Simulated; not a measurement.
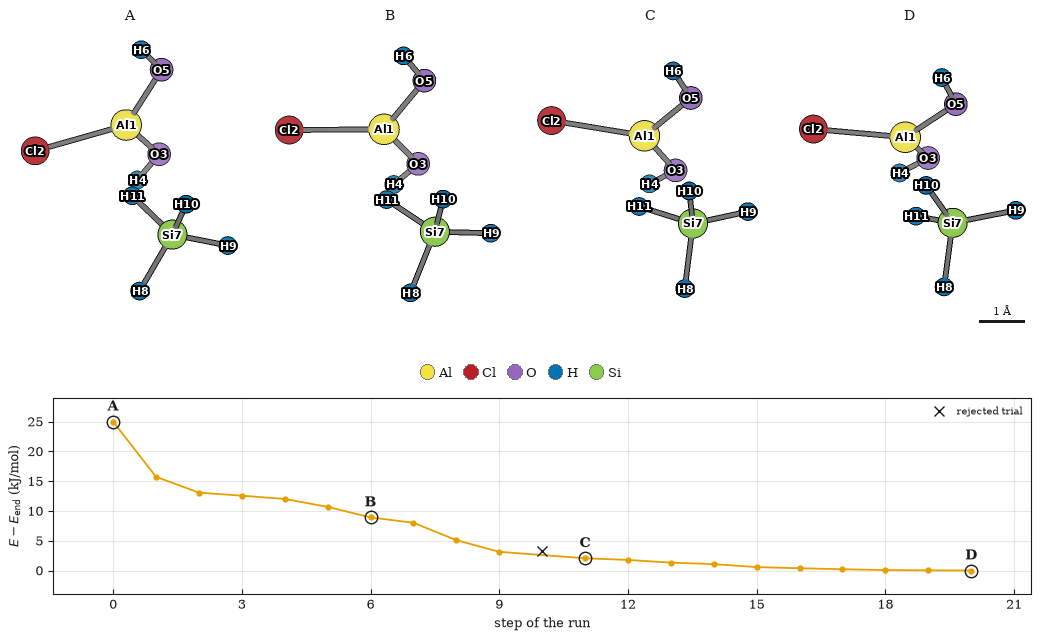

Frames of a relaxation of AlSiH$_{6}$O$_{2}$Cl, marked on the history of the run. The picture is a ball-and-stick view, seen from a free direction.

The run was meant to prepare an end point of a later path (reaction) calculation, from a guessed geometry; whether the relaxed structure still is that end point isn't judged here.

Theory: RKS PBE0-D4/6-31G*.

Input
```yaml
crystal:
  periodic: [false, false, false]
  atoms:
    - { symbol: Al, position_ang: [-0.002089, -0.46274, -0.035123] }
    - { symbol: Cl, position_ang: [0.017986, -1.02455, 2.084256] }
    - { symbol: O, position_ang: [1.440234, -0.427544, -0.928327] }
    - { symbol: H, position_ang: [2.266329, -0.718125, -0.534549] }
    - { symbol: O, position_ang: [-1.477487, -0.232411, -0.846837] }
    - { symbol: H, position_ang: [-2.303041, -0.354661, -0.369458] }
    - { symbol: Si, position_ang: [0.089258, 2.860116, 1.106543] }
    - { symbol: H, position_ang: [0.814374, 3.287316, 2.330343] }
    - { symbol: H, position_ang: [0.812151, 3.297648, -0.114033] }
    - { symbol: H, position_ang: [-1.303716, 3.373822, 1.1049] }
    - { symbol: H, position_ang: [0.040501, 1.381629, 1.141885] }
basis:
  gaussian: { orbitals: "6-31G*" }
hamiltonian:
  xc: pbe0
  dispersion: d4
relax:
  f_tol: 0.03
  max_steps: 50
```

Run as
```bash
dft run input.yaml --threads 2 --pin off --max-ram 3072MiB --backend cpu --events-out ev --progress --plain --runs-dir out
```

What happens along the run?

Answer. The energy falls by 25.0 kJ/mol in 19 accepted moves (20 points after the start). The largest force component goes from 1.1 to 0.027 eV/Å. The line search rejected the trial step at point 10 of the run, counted from 0. H10 moves most after the best rigid fit: 1.03 Å. By element the largest moves are H 1.03 Å, O 0.89 Å, Cl 0.49 Å, Al 0.29 Å, Si 0.27 Å. Among the contacts that change: Al1–Si7 3.515 → 3.056 Å, Al1–H11 2.188 → 1.983 Å, Al1–Cl2 2.193 → 2.115 Å, Si7–H11 1.480 → 1.517 Å. Among the angles between lasting bonds that change: H8–Si7–H11 106.5° → 102.2°, H9–Si7–H10 110.7° → 114.8°. From step 0 to 6: Cl2 moves most (0.59 Å), energy −16.1 kJ/mol. From step 6 to 11: H9 moves most (0.49 Å), energy −6.85 kJ/mol. From step 11 to 20: H atoms move most (0.57 Å), energy −2.06 kJ/mol.

| step | E − E(0), kJ/mol | largest force component, eV/Å | note |
| --- | --- | --- | --- |
| 0 | 0.00 | 1.0740 |  |
| 1 | -9.27 | 0.5522 |  |
| 2 | -11.92 | 0.0555 |  |
| 3 | -12.43 | 0.2683 |  |
| 4 | -12.99 | 0.1755 |  |
| 5 | -14.31 | 0.0820 |  |
| 6 | -16.09 | 0.2177 |  |
| 7 | -16.98 | 0.6158 |  |
| 8 | -19.90 | 0.3270 |  |
| 9 | -21.86 | 0.2961 |  |
| 10 | -21.79 | 0.2131 | rejected |
| 11 | -22.94 | 0.0752 |  |
| 12 | -23.22 | 0.0605 |  |
| 13 | -23.67 | 0.1876 |  |
| 14 | -23.93 | 0.1578 |  |
| 15 | -24.43 | 0.1098 |  |
| 16 | -24.62 | 0.1233 |  |
| 17 | -24.78 | 0.0982 |  |
| 18 | -24.92 | 0.0401 |  |
| 19 | -24.97 | 0.0294 |  |
| 20 | -25.00 | 0.0269 |  |

Time and hardware: a run of the PBE0-D4/6-31G* relaxation behind this (11 atoms in its input) took 73 s of wall time on 2 threads of Arm Neoverse V1, with a peak memory of 0.22 GiB. The host was shared, and the program was a development build.
